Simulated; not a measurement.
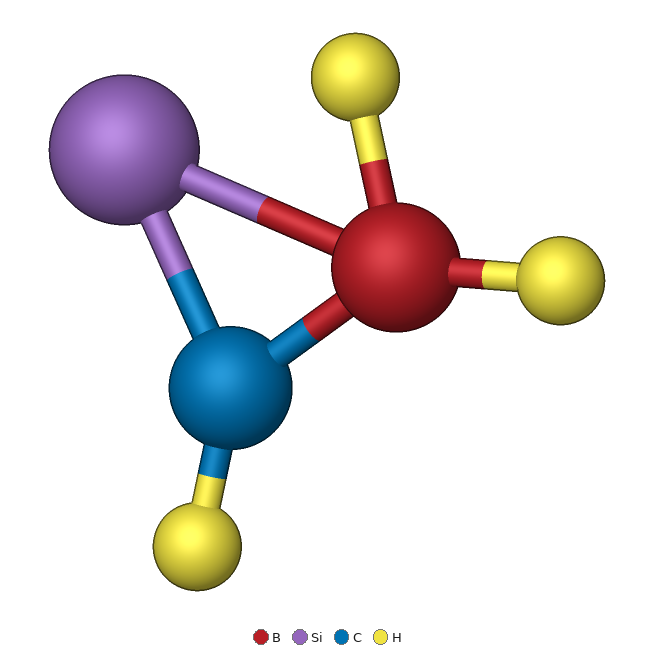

The picture shows the input geometry.

Input file:

```yaml
crystal:
  periodic: [false, false, false]
  atoms:
    - {symbol: B, position_ang: [0.182488, 0.611550, -0.031083]}
    - {symbol: Si, position_ang: [-1.435821, -0.799611, 0.054623]}
    - {symbol: C, position_ang: [0.347053, -0.840017, 0.035246]}
    - {symbol: H, position_ang: [-1.092260, 0.930989, -0.031165]}
    - {symbol: H, position_ang: [0.814973, 1.642432, -0.087118]}
    - {symbol: H, position_ang: [1.183566, -1.545343, 0.059496]}
basis:
  gaussian: {orbitals: def2-TZVP}
hamiltonian: {xc: pbe0, dispersion: d4}
relax: {f_tol: 0.005, max_steps: 200}
```

Command:

```sh
dft run in.yaml --threads 2 --pin off --events-out ev --progress --plain --max-ram 4352MiB
```

Output (its end):

```
mean field -9633.15095094 eV, -354.0117678627 hartree, gradient 2.6e-5 eV, S^2 0.000000; 1 other end points of the search recorded, 0 dependent functions left out
the calculation of the forces begins
reference -9633.15097843 eV, -354.0117688729 hartree; 14, 14 occupied and 103, 103 virtual orbitals, 749 factors
Total energy: -9633.24153749 eV, -354.0150968570 hartree
Atom 0 at     0.178956     0.605617    -0.030721 Å, force    -0.001782     0.003151    -0.000098 eV/Å
Atom 1 at    -1.415470    -0.788417     0.053787 Å, force     0.000761    -0.000958     0.000054 eV/Å
Atom 2 at     0.338366    -0.832355     0.035395 Å, force     0.000056    -0.001695     0.000104 eV/Å
Atom 3 at    -1.079166     0.917654    -0.030770 Å, force     0.000775    -0.000691    -0.000019 eV/Å
Atom 4 at     0.807878     1.613654    -0.085719 Å, force     0.001165    -0.000070    -0.000007 eV/Å
Atom 5 at     1.169436    -1.516153     0.058026 Å, force    -0.000974     0.000263    -0.000033 eV/Å
Dipole moment:    -0.049261    -0.057272     0.003283 e Å
```

Run time: the PBE0-D4/def2-TZVP run behind this (6 atoms in its input) needed 13 s (wall time) on 2 threads of Arm Neoverse V1. The host was shared, and the program was a development build.
